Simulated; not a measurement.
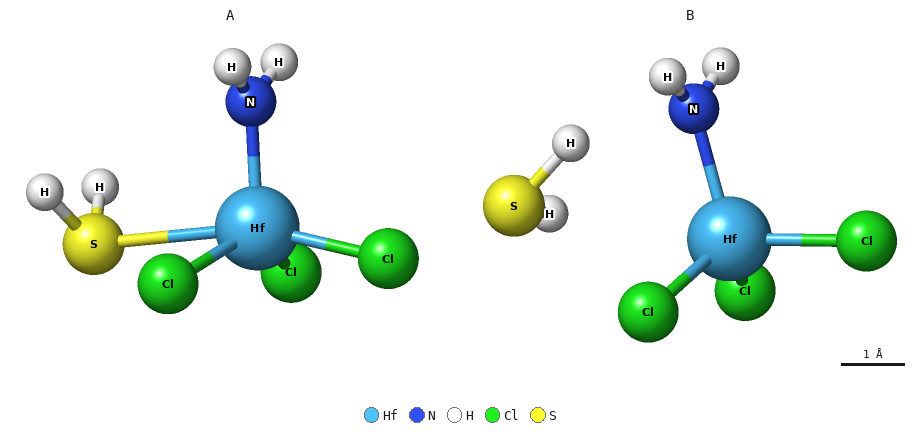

Two geometries of HfNH4SCl3, drawn at one scale. One is the start of a relaxation, the other its converged end. The picture is a ball-and-stick view, seen at a tilt.

Method: RKS PBE/def2-SVP. Set-up: no spin polarisation; force threshold 0.03 eV/Å; at most 50 steps.

Question: Which one is relaxed?

Answer: Structure A is the relaxed one. The run was meant to prepare an end point of a later path (reaction) calculation, from a guessed geometry; whether the relaxed structure still is that end point isn't judged here. Over 18 accepted moves (20 points after the start) the energy falls by 7.30 kcal/mol. The largest force component goes from 1.9 to 0.01 eV/Å. The line search rejected the trial steps at points 11, 15 of the run, counted from 0. The largest move after the best rigid fit is that of an H atom, 1.35 Å. By element the largest moves are H 1.35 Å, S 0.88 Å, Cl 0.55 Å, Hf 0.30 Å, N 0.30 Å. Among the contacts that change: Hf–S 3.747 → 2.929 Å, H–Hf 3.131 → 3.476 Å, Hf–N 2.150 → 2.015 Å, Cl–Hf 2.351 → 2.395 Å. New bonds form, among them: Hf–S (3.75 → 2.93 Å). Bond angles that change, for instance: Cl–Hf–Cl 120.7° → 133.4°, Cl–Hf–Cl 104.9° → 98.0°, Cl–Hf–Cl 103.9° → 98.0°. The run took 47 s on 4 threads of Arm Neoverse V2, on a shared host, peak memory 0.23 GiB.

Limits of the set-up: the start holds two separate molecules, 2.3 Å apart at their closest, whose relative position is a soft coordinate and is computed without a dispersion correction.
